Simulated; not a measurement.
# Electrostatic potential of 1T-MgBr₂ under 1T-PtTe₂

1T-MgBr₂ under 1T-PtTe₂ between vacuum on both sides (PBE-D3(BJ), 12 × 12 k-points in the plane). The curve is the electrostatic potential energy of an electron, averaged over planes parallel to the surface; zero is the valence edge.

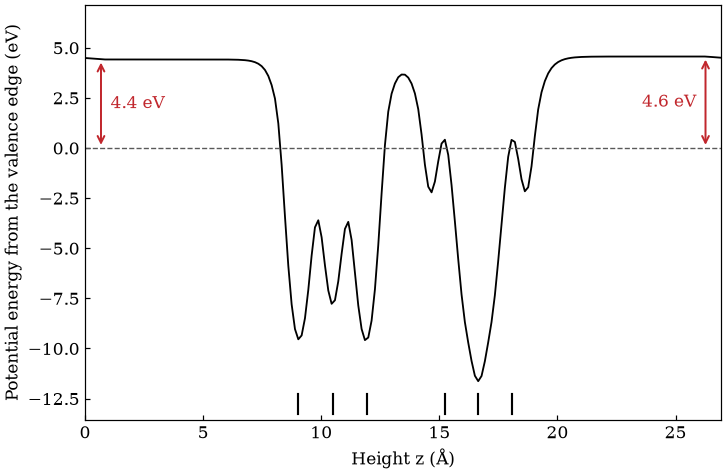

Away from the layers the potential is flat, and its height above the valence edge is the ionisation energy: 4.6 eV on the upper face and 4.4 eV on the lower one. The difference of 0.2 eV is the step that the slab's dipole makes between its two sides. The ticks at the foot mark the six atomic layers, 9.1 Å from the first to the last. Near the atoms the curve depends on how their cores are smoothed; only its flat parts count here. PBE puts the valence edge too high as a rule, so measured ionisation energies tend to be larger. Both sheets share one cell in the plane, so at least one of them is strained.

Unless a measurement is named, the values are calculated.

The run (SCF, bands and DOS, PBE-D3(BJ), MgTe2PtBr2, 6 atoms, k-mesh 12×12×1, cutoff 420 eV) took 33 s on 4 threads of Intel Xeon at 2.50GHz (Skylake/Cascade Lake), shared host.
